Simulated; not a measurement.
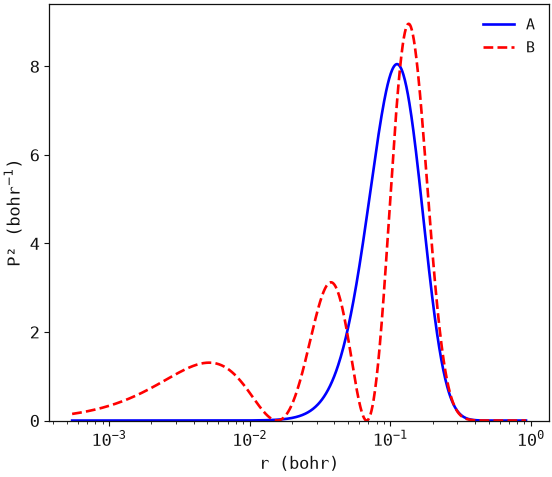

System: the uranium ion U⁶⁴⁺, configuration [Ar] 3d10. Method: scalar-relativistic Kohn-Sham, r2SCAN, spin-unpolarised, spherical densities, finite nucleus; computed with the in-house radial solver.

The plot shows the radial probability densities P² of 3s and 3d.

**Which curve belongs to which orbital?**

A is 3d; B is 3s. 3d: outer maximum at 0.112 bohr, ⟨r⟩ = 0.134 bohr, 0 nodes, eigenvalue −7404 eV; 3s: outer maximum at 0.135 bohr, ⟨r⟩ = 0.145 bohr, 2 nodes, eigenvalue −9295 eV.

The run behind this took 0.09 s of wall time on one thread (processor not recorded).
